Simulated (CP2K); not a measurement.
# Methyl isocyanate: bond lengths and angles

Methyl isocyanate (C₂H₃NO), its geometry optimised with PBE in CP2K. Hydrogen atoms carry no label.

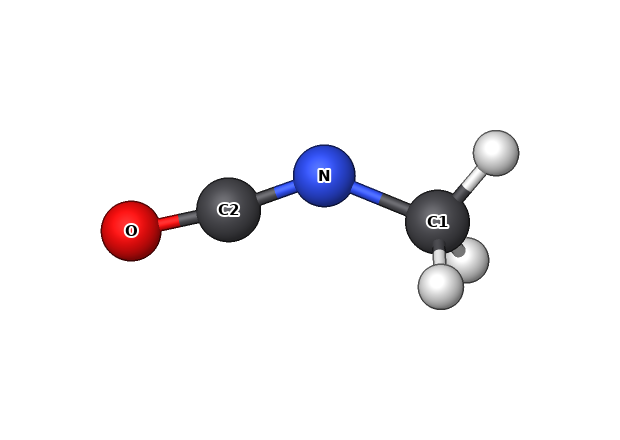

All atoms other than hydrogen lie in one plane, to within 0.01 Å. Among the bonds without hydrogen the shortest is a C–O bond with 1.189 Å, the longest a C–N bond with 1.445 Å.

```
bond  length (Å)
C1–N       1.445
N–C2       1.210
C2–O       1.189
```

| angle | degrees |
| --- | --- |
| C1–N–C2 | 138.4 |
| N–C2–O | 172.8 |

Measured cost: 4.8 min on 2 threads of Intel Xeon Platinum 8559C (Emerald Rapids), shared host (CP2K, relaxation, PBE, C2H3NO, 7 atoms, basis TZV2P-MOLOPT).
